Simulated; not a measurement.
# The band structure of puckered GeS monolayer

Puckered GeS monolayer, a = 4.284 Å and b = 3.687 Å in the plane. The bands below were computed with PBE (a plane-wave cutoff of 420 eV and 10 × 12 × 1 k-points). Zero is the top of the valence band.

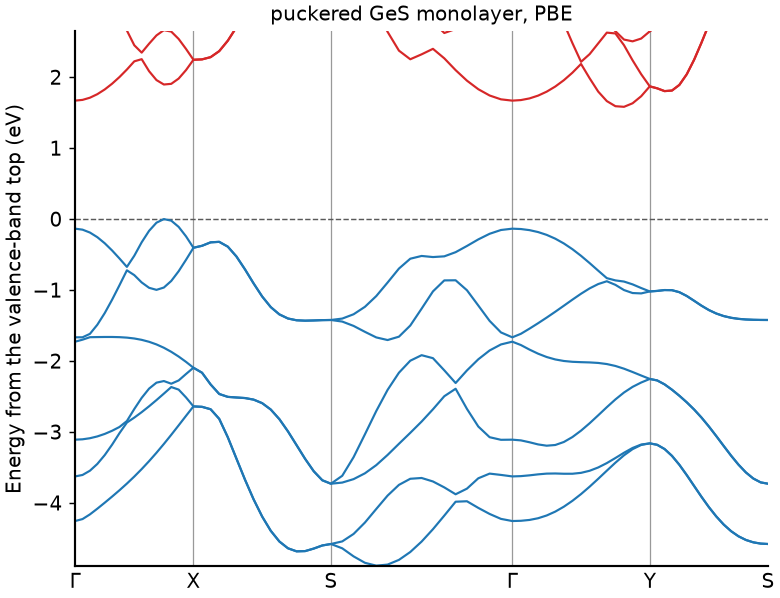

## Read from the plot

1. Where on the path does the valence band peak?
2. Where does the lowest empty state lie?
3. Is the gap on this path direct, and how large is it?

## Answers

1. Between X and Γ (about 25 % of the way from X).
2. Between Y and Γ (about 19 % of the way from Y).
3. Indirect, 1.58 eV; the smallest vertical gap is 1.80 eV.

Gaps from PBE tend to fall short of measured ones, often by a third or more. Spin–orbit coupling isn't included.

Cost of the run (SCF, bands and DOS, PBE-D3(BJ), GeS, 4 atoms, k-mesh 10×12×1, cutoff 420 eV): 28 s of wall time on 2 threads of Arm Neoverse V2, shared host.
